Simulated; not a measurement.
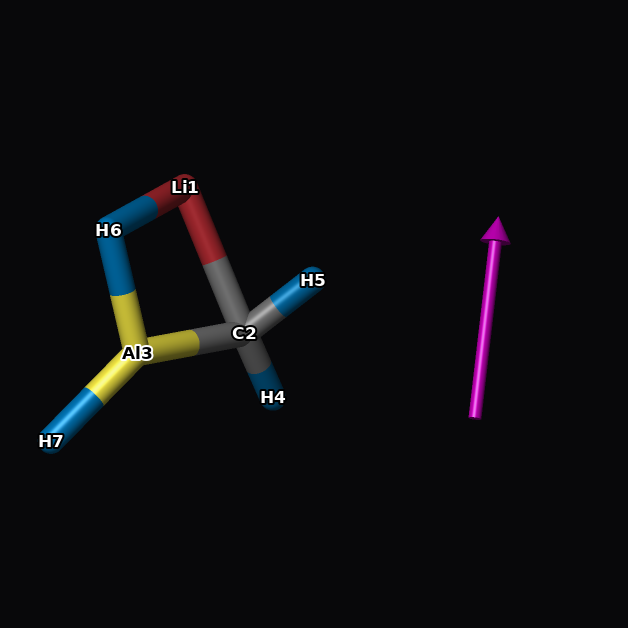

The arrow beside the molecule shows the direction of the dipole moment, from the negative to the positive end (its length means nothing). The geometry was computed by an optimisation with PBE-D4/def2-SVP. No frequency run is at hand to confirm it as a minimum. Method: RKS PBE-D4/def2-SVP.

How large is the dipole moment?

4.15 D; it points from the side of H7 to the side of Li1 (the outermost atoms at the two ends).

Timing: the run behind this (7 atoms in its input) took 19 s of wall time on 2 threads of Arm Neoverse V1. The host was shared, so the time is rough. The program was a development build.
